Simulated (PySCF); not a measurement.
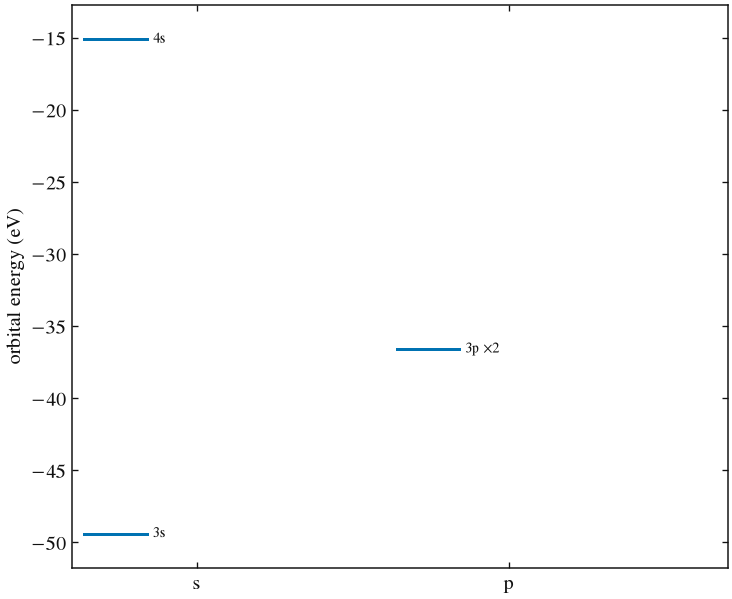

Fig. 1: Orbital energies of the mean field, from the top down to −49.4 eV, by angular momentum, α spin at the left of each column and β at the right; ×n counts the orbitals under one label. Empty levels that the record names by l alone aren't drawn. The highest filled orbital is 4s α at −15.1 eV, the lowest empty one p α at −33.0 eV.

S²⁺: atomic calculation

System: S²⁺, configuration 1s2 2s2 2p6 3s1 3p2 4s1, multiplicity 5.
Method: unrestricted B97-3, aug-cc-pVDZ-DK, spin-free X2C-1e, Gaussian nucleus (PySCF).

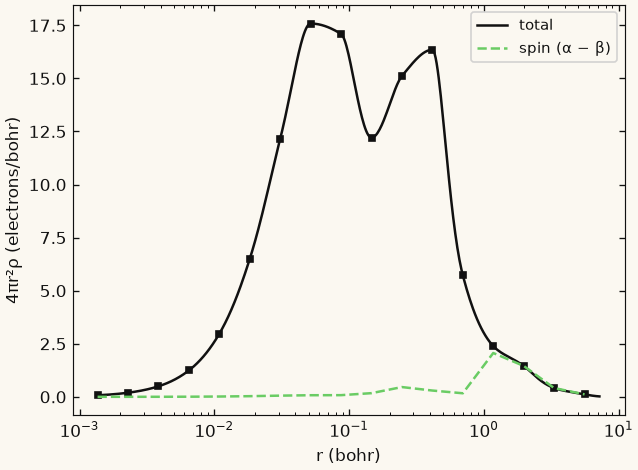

Fig. 2: Spherically averaged radial density 4πr²ρ of the mean field and its spin part; markers are the stored points, which are sparse, and the line is a monotone interpolation between them. The largest stored value is 17.6 electrons/bohr at r = 0.052 bohr. Root-mean-square radii of the shells: 1s 0.112, 2p 0.491, 2s 0.518, 3s 1.63, 3p 1.80, 4s 4.15 bohr.

These pictures come from the run below.

The input:
```python
from pyscf import gto, scf, dft, mp, cc
import basis_set_exchange as bse
mol = gto.M(atom="S 0 0 0", charge=2, spin=4, symmetry="D2h",
            basis=gto.basis.parse(bse.get_basis("aug-cc-pVDZ-DK", elements=["S"], fmt="nwchem")),
            nucmod="G")
mf = dft.UKS(mol, xc="HYB_GGA_XC_B97_3").sfx2c1e()
mf.irrep_nelec = {'Ag': (4, 2), 'B1u': (2, 1), 'B2u': (2, 1), 'B3u': (1, 1)}
mf.kernel()
```

The script is an equivalent of what the driver set up; the driver started from orbitals of its own, so the log can be shorter than this script's would be, and it computed the properties (radii, ⟨L²⟩, response) afterwards. It held the occupations shell by shell, which the script's counts by irreducible representation don't always enforce.

Log (extracts):
```
damping factor = 0
level_shift factor = 0
DIIS = <class 'pyscf.scf.diis.CDIIS'>
diis_start_cycle = 1
diis_space = 10
diis_damp = 0
SCF conv_tol = 1e-09
SCF conv_tol_grad = None
number electrons alpha = 9  beta = 5
XC functionals = HYB_GGA_XC_B97_3
    T. W. Keal and D. J. Tozer.,  J. Chem. Phys. 123, 121103 (2005)
cycle= 1 E= -396.928014240207  delta_E= -0.0082  |g|= 0.0256  |ddm|= 0.689
cycle= 2 E= -396.957184936431  delta_E= -0.0292  |g|= 0.0393  |ddm|= 1.58
cycle= 3 E= -396.929105330406  delta_E= 0.0281  |g|= 0.0246  |ddm|= 1.74
cycle= 4 E= -396.9199873136  delta_E= 0.00912  |g|= 0.0251  |ddm|=  1.2
cycle= 5 E= -396.919908963369  delta_E= 7.84e-05  |g|= 0.0261  |ddm|= 0.0383
cycle= 6 E= -396.921112091386  delta_E= -0.0012  |g|= 0.00527  |ddm|=    1
cycle= 7 E= -396.921022622337  delta_E= 8.95e-05  |g|= 0.00398  |ddm|= 0.0367
cycle= 8 E= -396.920886064353  delta_E= 0.000137  |g|= 0.000561  |ddm|= 0.125
cycle= 9 E= -396.920885498225  delta_E= 5.66e-07  |g|= 0.00014  |ddm|= 0.0217
cycle= 10 E= -396.920886239636  delta_E= -7.41e-07  |g|= 0.000264  |ddm|= 0.00711
cycle= 11 E= -396.920885445667  delta_E= 7.94e-07  |g|= 3.31e-05  |ddm|= 0.00771
cycle= 12 E= -396.920885440353  delta_E= 5.31e-09  |g|= 1.43e-06  |ddm|= 0.00095
cycle= 13 E= -396.920885440346  delta_E= 6.88e-12  |g|= 1.61e-07  |ddm|= 2.62e-05
converged SCF energy = -396.920885440346  <S^2> = 6.0000133  2S+1 = 5.0000053
```

Summary:

- outcome: converged
- total energy: −396.920885 hartree
- ⟨S²⟩: 6.000
- ⟨L²⟩: 2.03
- SCF iterations: 13
- hardware: 1 CPU thread, shared host
- CPU time: 1.2 s (integrals apart)

Remarks:

The driver held the occupations shell by shell, and empty p levels lie below the filled 4s. This is not the ground configuration of the species. To bear in mind: unstable response matrix: no polarizability.
